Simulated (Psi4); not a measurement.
# BHLYP/def2-TZVP run of [GePH4]− (SMILES [PH2][GeH2-])

What is the vertical singlet–triplet gap of [GePH4]− at BHLYP/def2-TZVP? 

Program for the calculation: Psi4 1.11.

**1. The molecule**

The species is [GePH4]− (6 atoms), meant as a singlet with charge -1. SMILES: `[PH2][GeH2-]`. The shape comes from GFN2-xTB, which is rough for such elements, and wasn't checked as a minimum. This is one conformer, not always the lowest.

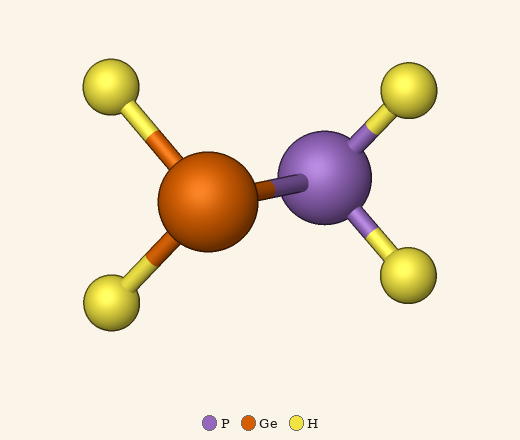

Viewed from a chosen angle; phosphorus purple, germanium orange, hydrogen yellow.

**2. The energy at BHLYP/def2-TZVP**

calc.dat reads:

```
memory 1600 MB

molecule {
  -1 1
  P
  Ge 1 r2
  H 1 r3 2 a3
  H 1 r4 3 a4 2 d4
  H 2 r5 1 a5 3 d5
  H 2 r6 5 a6 1 d6

  r2 = 2.360411
  r3 = 1.383147
  a3 = 94.42786
  r4 = 1.383259
  a4 = 90.36084
  d4 = 94.54467
  r5 = 1.647839
  a5 = 90.44692
  d5 = -178.33558
  r6 = 1.647232
  a6 = 88.03317
  d6 = -90.37363
  symmetry c1
  no_reorient
  no_com
}

set {
  basis def2-TZVP
  puream true
  e_convergence 1e-09
  d_convergence 1e-08
  scf_type pk
  dft_radial_points 99
  dft_spherical_points 590
}

e, wfn = energy("bhhlyp", return_wfn=True)
print_variables()
```

Started as:

```sh
psi4 calc.dat calc.out -n 1
```

calc.out:

```text
Psi4 1.11 release

   => Loading Basis Set <=

    Name: DEF2-TZVP
    Role: ORBITAL
    Keyword: BASIS

         ---------------------------------------------------------
                                   SCF
                              RKS Reference
                        1 Threads,   1525 MiB Core
         ---------------------------------------------------------

  ==> Geometry <==

    Molecular point group: c1
    Full point group: C1

    Geometry (in Angstrom), charge = -1, multiplicity = 1:

       Center              X                  Y                   Z               Mass
    ------------   -----------------  -----------------  -----------------  -----------------
         P           -0.002925134149     0.002718638429    -1.643766177342    30.973761998420
         GE          -0.002925134149     0.002718638429     0.716644822658    73.921177761000
         H           -0.002925134149     1.381737400834    -1.750550429657     1.007825032230
         H           -1.381807629941    -0.014428562440    -1.752368651448     1.007825032230
         H            0.044935756330    -1.644375012693     0.729498208093     1.007825032230
         H            1.644246451371    -0.005891090199     0.727820790383     1.007825032230

  Running in c1 symmetry.

  Rotational constants: A =      1.85490  B =      0.12615  C =      0.12608 [cm^-1]
  Rotational constants: A =  55608.57866  B =   3781.98082  C =   3779.83065 [MHz]
  Nuclear repulsion =  158.212505833964315

  Charge       = -1
  Multiplicity = 1
  Electrons    = 52
  Nalpha       = 26
  Nbeta        = 26

  ==> Algorithm <==

  SCF Algorithm Type is PK.
  DIIS enabled.
  MOM disabled.
  Fractional occupation disabled.
  Guess Type is SAD.
  Energy threshold   = 1.00e-09
  Density threshold  = 1.00e-08
  Integral threshold = 1.00e-12

  ==> Primary Basis <==

  Basis Set: DEF2-TZVP
    Blend: DEF2-TZVP
    Number of shells: 45
    Number of basis functions: 109
    Number of Cartesian functions: 121
    Spherical Harmonics?: true
    Max angular momentum: 3

  ==> DFT Potential <==

   => LibXC <=

    Version 7.1.2

   => Composite Functional: BHANDHLYP <=

    BHandHLYP Hyb-GGA Exchange-Correlation Functional

    Defined through Gaussian implementation.

    Deriv               =              1
    GGA                 =           TRUE
    Meta                =          FALSE

    Exchange Hybrid     =           TRUE
    MP2 Hybrid          =          FALSE

   => Exchange Functionals <=

    0.5000         Becke 88

   => Exact (HF) Exchange <=

    0.5000               HF

   => Correlation Functionals <=

    1.0000   Lee, Yang & Parr

   => LibXC Density Thresholds  <==

    XC_HYB_GGA_XC_BHANDHLYP:  1.00E-15

   => Molecular Quadrature <=

    Radial Scheme          =       TREUTLER
    Pruning Scheme         =           NONE
    Nuclear Scheme         =       TREUTLER

    Blocking Scheme        =         OCTREE
    BS radius alpha        =              1
    Pruning alpha          =              1
    Radial Points          =             99
    Spherical Points       =            590
    Total Points           =         332442
    Total Blocks           =           2450
    Max Points             =            256
    Max Functions          =            108
    Weights Tolerance      =       1.00E-15

  ==> Integral Setup <==

  Using in-core PK algorithm.
   Calculation information:
      Number of atoms:                   6
      Number of AO shells:              45
      Number of primitives:             89
      Number of atomic orbitals:       121
      Number of basis functions:       109

      Integral cutoff                 1.00e-12
      Number of threads:                 1

  Performing in-core PK
  Using 35946020 doubles for integral storage.
  We computed 488089 shell quartets total.
  Whereas there are 536130 unique shell quartets.

  ==> DiskJK: Disk-Based J/K Matrices <==

    J tasked:                  Yes
    K tasked:                  Yes
    wK tasked:                  No
    Memory [MiB]:             1076
    Schwarz Cutoff:          1E-12

  Cached 7.7% of DFT collocation blocks in 0.064 [GiB].

  Minimum eigenvalue in the overlap matrix is 3.9567569525E-03.
  Reciprocal condition number of the overlap matrix is 7.7907795122E-04.
    Using symmetric orthogonalization.

  ==> Pre-Iterations <==

  SCF Guess: Superposition of Atomic Densities via on-the-fly atomic UHF (no occupation information).

   -------------------------
    Irrep   Nso     Nmo
   -------------------------
     A        109     109
   -------------------------
    Total     109     109
   -------------------------

  ==> Iterations <==

                        Total Energy        Delta E     RMS |[F,P]|

   @RKS iter SAD: -2416.85590422411497   -2.41686e+03   0.00000e+00
   @RKS iter   1: -2418.86557895552551   -2.00967e+00   2.87454e-02 ADIIS/DIIS
   @RKS iter   2: -2404.59105442045575    1.42745e+01   8.37005e-02 ADIIS/DIIS
   @RKS iter   3: -2420.34357264194614   -1.57525e+01   1.55706e-02 ADIIS/DIIS
   @RKS iter   4: -2420.74876201442157   -4.05189e-01   1.02472e-03 ADIIS/DIIS
   @RKS iter   5: -2420.75407744609174   -5.31543e-03   4.46699e-04 ADIIS/DIIS
   @RKS iter   6: -2420.75582409905064   -1.74665e-03   9.68447e-05 DIIS
   @RKS iter   7: -2420.75587437322201   -5.02742e-05   1.70013e-05 DIIS
   @RKS iter   8: -2420.75587651875458   -2.14553e-06   4.62138e-06 DIIS
   @RKS iter   9: -2420.75587675204997   -2.33295e-07   1.08042e-06 DIIS
   @RKS iter  10: -2420.75587676291570   -1.08657e-08   2.26831e-07 DIIS
   @RKS iter  11: -2420.75587676355735   -6.41649e-10   2.97846e-08 DIIS
   @RKS iter  12: -2420.75587676358100   -2.36469e-11   8.37797e-09 DIIS
  Energy and wave function converged.

  ==> Post-Iterations <==

   Electrons on quadrature grid:
      Ntotal   =   51.9999996049 ; deviation = -3.951e-07

    Orbital Energies [Eh]
    ---------------------

    Doubly Occupied:

       1A   -400.973548     2A    -77.951199     3A    -50.429729
       4A    -44.785835     5A    -44.785581     6A    -44.784683
       7A     -6.695778     8A     -6.337650     9A     -4.757054
      10A     -4.755566    11A     -4.753566    12A     -4.435527
      13A     -4.434560    14A     -4.431196    15A     -1.126405
      16A     -1.125623    17A     -1.122625    18A     -1.122519
      19A     -1.120139    20A     -0.533491    21A     -0.354899
      22A     -0.259633    23A     -0.164654    24A     -0.138639
      25A     -0.118793    26A     -0.037602

    Virtual:

      27A      0.223223    28A      0.237381    29A      0.241144
      30A      0.262580    31A      0.286680    32A      0.376437
      33A      0.384402    34A      0.402823    35A      0.410723
      36A      0.418531    37A      0.435150    38A      0.436206
      39A      0.522374    40A      0.527325    41A      0.537355
      42A      0.562776    43A      0.626365    44A      0.629347
      45A      0.651202    46A      0.661771    47A      0.689044
      48A      0.732149    49A      0.757450    50A      0.760752
      51A      0.829795    52A      0.853822    53A      0.953163
      54A      1.146913    55A      1.155525    56A      1.174824
      57A      1.252044    58A      1.260412    59A      1.272761
      60A      1.307675    61A      1.378007    62A      1.379709
      63A      1.448240    64A      1.467053    65A      1.473854
      66A      1.489959    67A      1.518891    68A      1.541054
      69A      1.590119    70A      1.611588    71A      1.633399
      72A      1.696441    73A      1.701086    74A      1.713675
      75A      1.786350    76A      1.883916    77A      1.930017
      78A      1.939364    79A      1.946136    80A      1.964892
      81A      2.125632    82A      2.189793    83A      2.201519
      84A      2.225126    85A      2.244710    86A      2.351676
      87A      2.388778    88A      2.475348    89A      2.532403
      90A      2.623874    91A      2.746293    92A      2.843828
      93A      2.894654    94A      2.897120    95A      2.999446
      96A      3.029378    97A      3.054477    98A      3.106490
      99A      3.117627   100A      3.169191   101A      3.258603
     102A      4.388133   103A      4.666649   104A      4.773474
     105A      5.673785   106A      7.753071   107A      7.760104
     108A      7.898663   109A     14.566448

    Final Occupation by Irrep:
              A
    DOCC [    26 ]
    NA   [    26 ]
    NB   [    26 ]

  @RKS Final Energy: -2420.75587676358100

   => Energetics <=

    Nuclear Repulsion Energy =            158.2125058339643147
    One-Electron Energy =               -3697.1922872333657324
    Two-Electron Energy =                1171.3916687175503739
    DFT Exchange-Correlation Energy =     -53.1677640817301693
    Empirical Dispersion Energy =           0.0000000000000000
    VV10 Nonlocal Energy =                  0.0000000000000000
    Total Energy =                      -2420.7558767635814547

Computation Completed

Properties will be evaluated at   0.000000,   0.000000,   0.000000 [a0]

Properties computed using the SCF density matrix

 Multipole Moments:

 ------------------------------------------------------------------------------------
     Multipole            Electronic (a.u.)      Nuclear  (a.u.)        Total (a.u.)
 ------------------------------------------------------------------------------------

 L = 1.  Multiply by 2.5417464519 to convert [e a0] to [Debye]
 Dipole X            :         -0.7303969            0.3155241           -0.4148729
 Dipole Y            :          0.7002369           -0.2932501            0.4069869
 Dipole Z            :          7.2045145           -7.1232441            0.0812704
 Magnitude           :                                                    0.5868242

 ------------------------------------------------------------------------------------

	total time  =         28 seconds =       0.47 minutes

  Variable Map:
  ----------------------------------------------------------------------------
  "CURRENT ENERGY"              =>   -2420.755876763581
  "CURRENT REFERENCE ENERGY"    =>   -2420.755876763581
  "DD SOLVATION ENERGY"         =>       0.000000000000
  "DFT FUNCTIONAL TOTAL ENERGY" =>   -2420.755876763581
  "DFT TOTAL ENERGY"            =>   -2420.755876763581
  "DFT VV10 ENERGY"             =>       0.000000000000
  "DFT XC ENERGY"               =>     -53.167764081730
  "GRID ELECTRONS ALPHA"        =>      25.999999802463
  "GRID ELECTRONS BETA"         =>      25.999999802463
  "GRID ELECTRONS TOTAL"        =>      51.999999604927
  "NUCLEAR REPULSION ENERGY"    =>     158.212505833964
  "ONE-ELECTRON ENERGY"         =>   -3697.192287233366
  "PCM POLARIZATION ENERGY"     =>       0.000000000000
  "PE ENERGY"                   =>       0.000000000000
  "SCF ITERATION ENERGY"        =>   -2420.755876763581
  "SCF ITERATIONS"              =>      12.000000000000
  "SCF TOTAL ENERGY"            =>   -2420.755876763581
  "TWO-ELECTRON ENERGY"         =>    1171.391668717550
  "XC GRID RADIAL POINTS"       =>      99.000000000000
  "XC GRID SPHERICAL POINTS"    =>     590.000000000000
  "XC GRID TOTAL POINTS"        =>  332442.000000000000

  Array Variable Map:
  ----------------------------------------------------------------------------
  "CURRENT DIPOLE"              =>      -0.414872879493 ... 0.081270415476 1 by 3
  "SCF DIPOLE"                  =>      -0.414872879493 ... 0.081270415476 1 by 3
  "SCF TOTAL ENERGIES"          =>   -2416.855904224115 ... -2420.755876763581 1 by 13

    Psi4 run time: 0:00:28.20
```

Run time: 30 s. Hardware: 1 thread of Intel Xeon Platinum 8259CL at 2.50GHz (Skylake/Cascade Lake), shared host; peak memory 0.6 GiB.

(Continued in part 2 of 2.)
